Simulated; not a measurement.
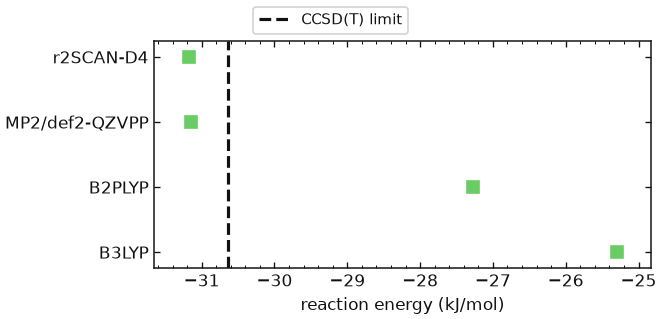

Electronic reaction energy of CH₆BIn (C[BH][InH2]) + CH₆BClGe (B[CH2][GeH2][Cl]) → CH₅BClIn (C[B](Cl)[InH2]) + CH₇BGe (B[CH2][GeH3]) (SMILES in brackets) at several levels (functionals in def2-TZVPP unless a basis is named), isolated molecules at PBE0-D4 triple-zeta geometries, minima by their frequencies, no zero-point or thermal terms. The line is frozen-core CCSD(T) at the basis limit (MP2 extrapolated from triple and quadruple zeta, plus CCSD(T) less MP2 in a smaller set). B2PLYP holds a correlation term that converges slowly with the basis, so part of the distance to the limit is basis error. No dispersion term is added to B2PLYP and B3LYP. The distance of MP2/def2-QZVPP to the limit includes basis error. Core potentials past Kr.

### What range do the values span, the line included?

From −31.2 kJ/mol (r2SCAN-D4) to −25.3 kJ/mol (B3LYP).

### Give the values.

| level | kJ/mol | less CCSD(T) limit |
| --- | --- | --- |
| r2SCAN-D4 | −31.2 | −0.5 |
| MP2/def2-QZVPP | −31.1 | −0.5 |
| B2PLYP | −27.3 | 3.4 |
| B3LYP | −25.3 | 5.3 |
| CCSD(T) limit | −30.6 | 0.0 |

Caveats: no scalar relativity up to krypton; outer-core shells are correlated without core-valence functions, which makes the correlated values less sure; spin-orbit coupling is left out, and with In it can shift these values; one conformer of each flexible molecule.
